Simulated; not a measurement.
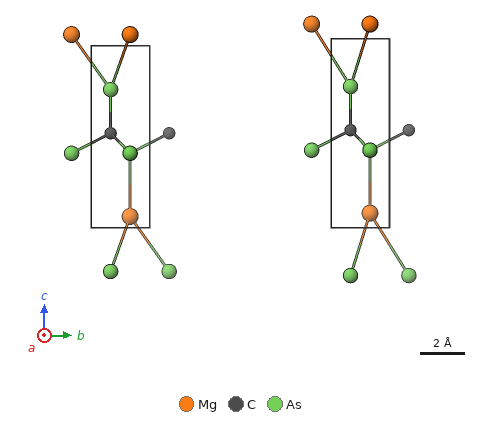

Two geometries of solid MgAs2C (a generated structure, set up in P3m1), drawn at one scale. One is the start of a relaxation, the other its converged end. Style: ball-and-stick. Shown: the cell of the calculation, along the a axis.

Method: DFT, r2SCAN+rVV10, plane waves, PAW. Settings: plane-wave cutoff 500 eV; k-point mesh 12 × 12 × 4; occupations fermi dirac; smearing width 0.03 eV; no spin polarisation; cell and atoms relaxed; force threshold 0.01 eV/Å; at most 120 steps.

**Which geometry has the lower energy?**

The right one is the relaxed one. Over 5 accepted moves (6 points after the start) the energy falls by 6.2 meV per atom. The largest force component goes from 0.14 to 0.0075 eV/Å. Pressure: 0.73 GPa at the start and −0.01 GPa at the end. The SCF was repeated once at an unchanged geometry on a basis and grid sized afresh for the cell, which shifted the energy by 0.1 meV per atom at most. The largest move relative to the cell is that of the Mg atom, 0.13 Å along +c. Largest moves by element: Mg 0.13 Å, As 0.11 Å, C 0.03 Å. Cell: a = b 3.080 → 3.069 Å (−0.4 %), c 8.288 → 8.614 Å (+3.9 %). Volume +3.2 %. Among the contacts that change: As–Mg 3.072 → 3.351 Å, As–Mg 2.880 → 2.868 Å, As–C 1.999 → 1.993 Å. The space group stays P3m1 (No. 156).

The r2SCAN+rVV10 relaxation behind this (4 atoms in its input) took 32 s of wall time on 2 threads of AMD EPYC 9R45 (Zen 5), with a peak memory of 0.71 GiB. Command: `dft run input.yaml --threads 2 --pin off --max-ram 2211MiB --backend cpu --events-out ev --progress --plain --runs-dir out`. The host was shared, and the program was a development build.
